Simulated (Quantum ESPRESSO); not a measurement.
# Carriers in C

Aim: where do the bands of C have their extrema, how heavy are electrons and holes, and what Seebeck coefficient follows?

Program: Quantum ESPRESSO 7.5. Level of theory: DFT PBEsol, scalar-relativistic, plane waves, GBRV ultrasoft pseudopotentials. Results are calculated unless marked as measured.

### 1. The starting structure

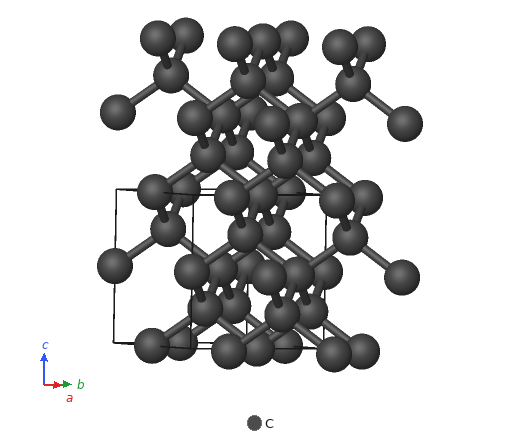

The starting structure, seen slightly off an axis (carbon dark grey). 2×1×2 cells are drawn. This picture shows the conventional cell, with its axes. Some periodic images of atoms are drawn too.

Structure file:

```cif
data_structure
_symmetry_space_group_name_H-M 'Fd-3m:1'
_symmetry_Int_Tables_number 227
_cell_length_a 3.5670
_cell_length_b 3.5670
_cell_length_c 3.5670
_cell_angle_alpha 90.000
_cell_angle_beta 90.000
_cell_angle_gamma 90.000
_cell_volume 45.38
loop_
_atom_site_label
_atom_site_type_symbol
_atom_site_symmetry_multiplicity
_atom_site_Wyckoff_symbol
_atom_site_fract_x
_atom_site_fract_y
_atom_site_fract_z
_atom_site_occupancy
C1 C 8 b 0.00000 0.00000 0.50000 1
```

### 2. A first look on a coarse mesh

A coarse mesh with broad smearing shows cheaply whether there is a gap and how far the cell is from rest. The later settings follow from it.

probe.in reads:

```
&CONTROL
  calculation = 'scf'
  prefix      = 'x'
  outdir      = './tmp'
  pseudo_dir  = './pseudo'
  tprnfor     = .true.
  tstress     = .true.
  verbosity   = 'high'
/
&SYSTEM
  ibrav       = 0
  nat         = 2
  ntyp        = 1
  ecutwfc     = 45.0
  ecutrho     = 270.0
  occupations = 'smearing'
  smearing    = 'gaussian'
  degauss     = 0.01
/
&ELECTRONS
  conv_thr         = 1.0d-07
  mixing_beta      = 0.7
  electron_maxstep = 100
/
ATOMIC_SPECIES
 C      12.0110  C.upf
CELL_PARAMETERS angstrom
     0.000000000    1.783500000    1.783500000
     1.783500000    0.000000000    1.783500000
     1.783500000    1.783500000    0.000000000
ATOMIC_POSITIONS crystal
 C      0.000000000   0.000000000   0.000000000
 C      0.250000000   0.250000000   0.250000000
K_POINTS automatic
 8 8 8 0 0 0
```

On the command line:

```
> OMP_NUM_THREADS=1 mpirun -n 8 pw.x -nk 8 -in probe.in > probe.out
```

The log of the run:

```text
Program PWSCF v.7.5

     This program is part of the open-source Quantum ESPRESSO suite
     for quantum simulation of materials; please cite
         "P. Giannozzi et al., J. Phys.:Condens. Matter 21 395502 (2009);
         "P. Giannozzi et al., J. Phys.:Condens. Matter 29 465901 (2017);
         "P. Giannozzi et al., J. Chem. Phys. 152 154105 (2020);
     in publications or presentations arising from this work. More details at

     Message from routine setup:
     using ibrav=0 with symmetry is DISCOURAGED, use correct ibrav instead

     G-vector sticks info
     --------------------
     sticks:   dense  smooth     PW     G-vecs:    dense   smooth      PW
     Sum         421     283     91                 5769     3119     609

     Using Slab Decomposition

     bravais-lattice index     =            0
     lattice parameter (alat)  =       4.7664  a.u.
     unit-cell volume          =      76.5678 (a.u.)^3
     number of atoms/cell      =            2
     number of atomic types    =            1
     number of electrons       =         8.00
     number of Kohn-Sham states=            8
     kinetic-energy cutoff     =      45.0000  Ry
     charge density cutoff     =     270.0000  Ry
     scf convergence threshold =      1.0E-07
     mixing beta               =       0.7000
     number of iterations used =            8  plain     mixing
     Exchange-correlation= SLA  PW   PSX  PSC
                           (   1   4  10   8   0   0   0)

     celldm(1)=   4.766362  celldm(2)=   0.000000  celldm(3)=   0.000000
     celldm(4)=   0.000000  celldm(5)=   0.000000  celldm(6)=   0.000000

     crystal axes: (cart. coord. in units of alat)
               a(1) = (   0.000000   0.707107   0.707107 )
               a(2) = (   0.707107   0.000000   0.707107 )
               a(3) = (   0.707107   0.707107   0.000000 )

     reciprocal axes: (cart. coord. in units 2 pi/alat)
               b(1) = ( -0.707107  0.707107  0.707107 )
               b(2) = (  0.707107 -0.707107  0.707107 )
               b(3) = (  0.707107  0.707107 -0.707107 )

     PseudoPot. # 1 for C  read from file:
     ./pseudo/C.upf
     Pseudo is Ultrasoft + core correction, Zval =  4.0
     Using radial grid of  721 points,  4 beta functions with:
                l(1) =   0
                l(2) =   0
                l(3) =   1
                l(4) =   1
     Q(r) pseudized with  8 coefficients,  rinner =    1.100   1.100   1.100

     atomic species   valence    mass     pseudopotential
     C                 4.00    12.01100     C ( 1.00)

     48 Sym. Ops., with inversion, found (24 have fractional translation)

                                    s                        frac. trans.

      isym =  1     identity

 cryst.   s( 1) = (     1          0          0      )
                  (     0          1          0      )
                  (     0          0          1      )

 cart.    s( 1) = (  1.0000000 -0.0000000  0.0000000 )
                  ( -0.0000000  1.0000000  0.0000000 )
                  ( -0.0000000  0.0000000  1.0000000 )

      isym =  2     180 deg rotation - cart. axis [0,0,1]

 cryst.   s( 2) = (     0          1         -1      )
                  (     1          0         -1      )
                  (     0          0         -1      )

 cart.    s( 2) = ( -1.0000000  0.0000000  0.0000000 )
                  (  0.0000000 -1.0000000  0.0000000 )
                  (  0.0000000 -0.0000000  1.0000000 )

      isym =  3     180 deg rotation - cart. axis [0,1,0]

 cryst.   s( 3) = (     0         -1          1      )
                  (     0         -1          0      )
                  (     1         -1          0      )

 cart.    s( 3) = ( -1.0000000 -0.0000000 -0.0000000 )
                  (  0.0000000  1.0000000 -0.0000000 )
                  (  0.0000000  0.0000000 -1.0000000 )

      isym =  4     180 deg rotation - cart. axis [1,0,0]

 cryst.   s( 4) = (    -1          0          0      )
                  (    -1          0          1      )
                  (    -1          1          0      )

 cart.    s( 4) = (  1.0000000  0.0000000 -0.0000000 )
                  ( -0.0000000 -1.0000000 -0.0000000 )
                  ( -0.0000000 -0.0000000 -1.0000000 )

      isym =  5     180 deg rotation - cart. axis [1,1,0]

 cryst.   s( 5) = (    -1          0          1      )    f =( -0.2500000 )
                  (     0         -1          1      )       ( -0.2500000 )
                  (     0          0          1      )       ( -0.2500000 )

 cart.    s( 5) = ( -0.0000000  1.0000000 -0.0000000 )    f =( -0.3535534 )
                  (  1.0000000 -0.0000000 -0.0000000 )       ( -0.3535534 )
                  (  0.0000000 -0.0000000 -1.0000000 )       ( -0.3535534 )

      isym =  6     180 deg rotation - cart. axis [1,-1,0]

 cryst.   s( 6) = (     0         -1          0      )    f =( -0.2500000 )
                  (    -1          0          0      )       ( -0.2500000 )
                  (     0          0         -1      )       ( -0.2500000 )

 cart.    s( 6) = (  0.0000000 -1.0000000 -0.0000000 )    f =( -0.3535534 )
                  ( -1.0000000  0.0000000 -0.0000000 )       ( -0.3535534 )
                  ( -0.0000000  0.0000000 -1.0000000 )       ( -0.3535534 )

      isym =  7      90 deg rotation - cart. axis [0,0,-1]

 cryst.   s( 7) = (     0          1          0      )    f =( -0.2500000 )
                  (     0          1         -1      )       ( -0.2500000 )
                  (    -1          1          0      )       ( -0.2500000 )

 cart.    s( 7) = (  0.0000000  1.0000000  0.0000000 )    f =( -0.3535534 )
                  ( -1.0000000 -0.0000000  0.0000000 )       ( -0.3535534 )
                  ( -0.0000000 -0.0000000  1.0000000 )       ( -0.3535534 )

      isym =  8      90 deg rotation - cart. axis [0,0,1]

 cryst.   s( 8) = (     1          0         -1      )    f =( -0.2500000 )
                  (     1          0          0      )       ( -0.2500000 )
                  (     1         -1          0      )       ( -0.2500000 )

 cart.    s( 8) = ( -0.0000000 -1.0000000  0.0000000 )    f =( -0.3535534 )
                  (  1.0000000  0.0000000  0.0000000 )       ( -0.3535534 )
                  (  0.0000000  0.0000000  1.0000000 )       ( -0.3535534 )

      isym =  9     180 deg rotation - cart. axis [1,0,1]

 cryst.   s( 9) = (    -1          1          0      )    f =( -0.2500000 )
[...]
cart.    s( 9) = (  0.0000000  0.0000000  1.0000000 )    f =( -0.3535534 )
[...]
k = 0.3536 0.1768-0.1768 (   390 PWs)   bands (ev):

    -4.7839   4.1785   9.7811  10.1204  20.2488  23.3642  23.3832  26.6723

     occupation numbers
     1.0000   1.0000   1.0000   1.0000   0.0000   0.0000   0.0000   0.0000

          k =-0.2652-0.4419 0.4419 (   389 PWs)   bands (ev):

[...]
occupation numbers
[...]
k =-0.1768-0.3536 0.3536 (   392 PWs)   bands (ev):

[...]
occupation numbers
[...]
k =-0.0884-0.2652 0.2652 (   389 PWs)   bands (ev):

[...]
occupation numbers
[...]
k = 0.0000-0.1768 0.1768 (   381 PWs)   bands (ev):

[...]
occupation numbers
[...]
k = 0.3536 0.0000 0.0000 (   375 PWs)   bands (ev):

[...]
occupation numbers
[...]
k = 0.4419 0.0884-0.0884 (   393 PWs)   bands (ev):

[...]
occupation numbers
[...]
k =-0.1768-0.5303 0.5303 (   395 PWs)   bands (ev):

[...]
occupation numbers
[...]
k =-0.0884-0.4419 0.4419 (   394 PWs)   bands (ev):

[...]
occupation numbers
[...]
k = 0.0000-0.3536 0.3536 (   399 PWs)   bands (ev):

[...]
k = 0.5303-0.0000 0.0000 (   387 PWs)   bands (ev):

[...]
k =-0.0884-0.6187 0.6187 (   391 PWs)   bands (ev):

[...]
k = 0.0000-0.5303 0.5303 (   391 PWs)   bands (ev):

[...]
k =-0.7071 0.0000 0.0000 (   388 PWs)   bands (ev):

[...]
k = 0.3536 0.1768 0.0000 (   387 PWs)   bands (ev):

[...]
occupation numbers
[...]
k =-0.2652-0.4419 0.6187 (   393 PWs)   bands (ev):

[...]
occupation numbers
[...]
k =-0.1768-0.3536 0.5303 (   384 PWs)   bands (ev):

[...]
occupation numbers
[...]
k =-0.1768-0.5303 0.7071 (   397 PWs)   bands (ev):

[...]
occupation numbers
[...]
k =-0.0884-0.4419 0.6187 (   390 PWs)   bands (ev):

    -0.3832   2.1512   4.8486   6.9227  20.7289  24.0932  25.8367  28.2213

     occupation numbers
     1.0000   1.0000   1.0000   1.0000   0.0000   0.0000   0.0000   0.0000

          k = 0.0000-0.3536 0.5303 (   391 PWs)   bands (ev):

    -1.1821   2.9241   4.3790   7.8080  21.5657  24.0201  26.3450  27.8306

     occupation numbers
     1.0000   1.0000   1.0000   1.0000   0.0000   0.0000   0.0000   0.0000

          k =-0.7071 0.1768-0.0000 (   392 PWs)   bands (ev):

     0.9060   0.9060   5.9511   5.9511  20.0667  20.0667  28.8505  28.8505

     occupation numbers
     1.0000   1.0000   1.0000   1.0000   0.0000   0.0000   0.0000   0.0000

          k =-0.7071 0.3536 0.0000 (   396 PWs)   bands (ev):

     1.3783   1.3783   4.9146   4.9146  23.7900  23.7900  25.6312  25.6312

     occupation numbers
     1.0000   1.0000   1.0000   1.0000   0.0000   0.0000   0.0000   0.0000

     the Fermi energy is    16.0848 ev

!    total energy              =     -22.94741471 Ry
     estimated scf accuracy    <          7.8E-09 Ry
     smearing contrib. (-TS)   =      -0.00000000 Ry
     internal energy E=F+TS    =     -22.94741471 Ry

     The total energy is F=E-TS. E is the sum of the following terms:
     one-electron contribution =       8.04782286 Ry
     hartree contribution      =       1.89865599 Ry
     xc contribution           =      -7.32106921 Ry
     ewald contribution        =     -25.57282435 Ry

     convergence has been achieved in   5 iterations

     Forces acting on atoms (cartesian axes, Ry/au):

     atom    1 type  1   force =     0.00000000   -0.00000000    0.00000000
     atom    2 type  1   force =     0.00000000    0.00000000   -0.00000000
     The non-local contrib.  to forces
     atom    1 type  1   force =     0.00000000   -0.00000000   -0.00000000
     atom    2 type  1   force =    -0.00000000   -0.00000000    0.00000000
     The ionic contribution  to forces
     atom    1 type  1   force =     0.00000000    0.00000000    0.00000000
     atom    2 type  1   force =     0.00000000   -0.00000000    0.00000000
     The local contribution  to forces
     atom    1 type  1   force =     0.00000000    0.00000000    0.00000000
     atom    2 type  1   force =     0.00000000   -0.00000000   -0.00000000
     The core correction contribution to forces
     atom    1 type  1   force =    -0.00000000   -0.00000000   -0.00000000
     atom    2 type  1   force =     0.00000000    0.00000000   -0.00000000
     The Hubbard contrib.    to forces
     atom    1 type  1   force =     0.00000000    0.00000000    0.00000000
     atom    2 type  1   force =     0.00000000    0.00000000    0.00000000
     The SCF correction term to forces
     atom    1 type  1   force =    -0.00000000   -0.00000000   -0.00000000
     atom    2 type  1   force =     0.00000000    0.00000000   -0.00000000

     Total force =     0.000000     Total SCF correction =     0.000000

     Computing stress (Cartesian axis) and pressure

          total   stress  (Ry/bohr**3)                   (kbar)     P=      -47.68
  -0.00032411  -0.00000000  -0.00000000          -47.68       -0.00       -0.00
  -0.00000000  -0.00032411  -0.00000000           -0.00      -47.68       -0.00
  -0.00000000  -0.00000000  -0.00032411           -0.00       -0.00      -47.68

     kinetic stress (kbar)  17040.04      0.00     -0.00
                               -0.00  17040.04     -0.00
                               -0.00     -0.00  17040.04

     local   stress (kbar)  -1170.52      0.00      0.00
                                0.00  -1170.52      0.00
                                0.00      0.00  -1170.52

     nonloc. stress (kbar)   3584.33     -0.00      0.00
                               -0.00   3584.33      0.00
                                0.00      0.00   3584.33

     hartree stress (kbar)   1215.92      0.00      0.00
                                0.00   1215.92     -0.00
                                0.00     -0.00   1215.92

     exc-cor stress (kbar)  -3812.72     -0.00      0.00
                               -0.00  -3812.72      0.00
                                0.00      0.00  -3812.72

     corecor stress (kbar)   -527.55      0.00      0.00
                                0.00   -527.55      0.00
                                0.00      0.00   -527.55

     ewald   stress (kbar) -16377.18     -0.00     -0.00
                               -0.00 -16377.18      0.00
                               -0.00      0.00 -16377.18

     hubbard stress (kbar)      0.00      0.00      0.00
                                0.00      0.00      0.00
                                0.00      0.00      0.00

     DFT-D   stress (kbar)      0.00      0.00      0.00
[...]
XDM     stress (kbar)      0.00      0.00      0.00
[...]
dft-nl  stress (kbar)      0.00      0.00      0.00
                                0.00      0.00      0.00
                                0.00      0.00      0.00

     TS-vdW  stress (kbar)      0.00      0.00      0.00
                                0.00      0.00      0.00
                                0.00      0.00      0.00

     MDB     stress (kbar)      0.00      0.00      0.00
                                0.00      0.00      0.00
                                0.00      0.00      0.00

     3D-RISM stress (kbar)      0.00      0.00      0.00
                                0.00      0.00      0.00
                                0.00      0.00      0.00

     Writing all to output data dir ./tmp/x.save/ :
     XML data file, charge density, pseudopotentials, collected wavefunctions

   JOB DONE.
```

Run time: 0.98 s. Hardware: 8 MPI ranks of Arm Neoverse V1, shared host; peak memory 0.08 GiB.

A gap read on the k-mesh alone can miss the band edges.

Numbers from this step:

```yaml
free_energy: -312.2155 eV
energy_per_atom: -156.1077 eV
volume_per_atom: 5.673 Å³
pressure: -4.768 GPa
gap_on_the_ground_state_mesh: 4.012 eV
```

The cell starts stretched (-4.8 GPa), and the mesh shows a gap of 4.01 eV.

(Continued in part 2 of 5.)

[Launcher and loader lines and one remark on files are left out of these logs.]

[Logs are printed without paths, hosts, clocks, repeated set-up lines and the standing remarks that a program may print on its own settings, such as how far it seeks lower states.]

[Hosts, paths, dates, database ids (printed as entryN), source tags and the programs' standing remarks are cut or masked in the printed files.]
